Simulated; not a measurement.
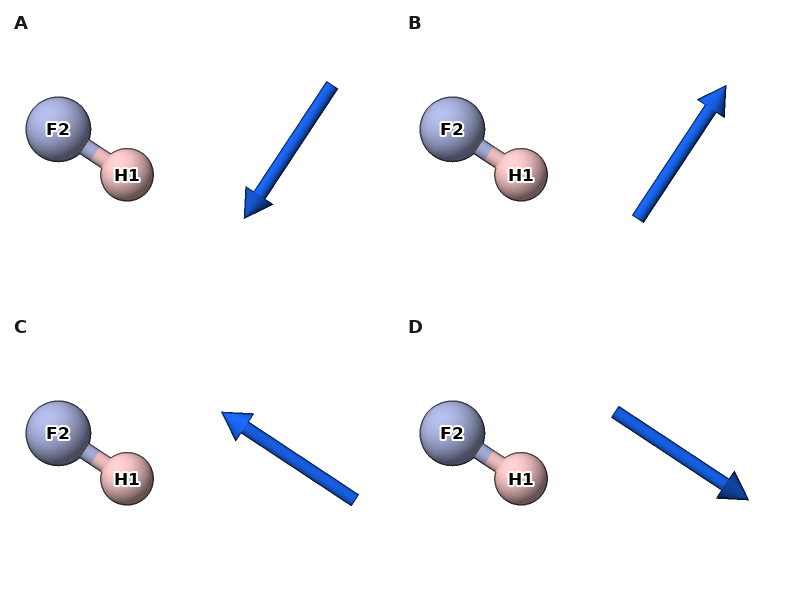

The same molecule four times, each with an arrow. Computed geometry: PBE0-D4/def2-TZVP optimisation. Properties computed with RKS PBE0-D4/def2-TZVP.

**Which arrow points along the dipole moment, from the negative to the positive end?**

D. The dipole moment is 1.93 D; it points from the side of F2 to the side of H1 (the outermost atoms at the two ends).

Cost: the PBE0-D4/def2-TZVP relaxation behind this (2 atoms in its input) took 0.6 s (wall time) on 4 threads of Arm Neoverse V1. The host was shared, so the time is rough. The program was a development build.
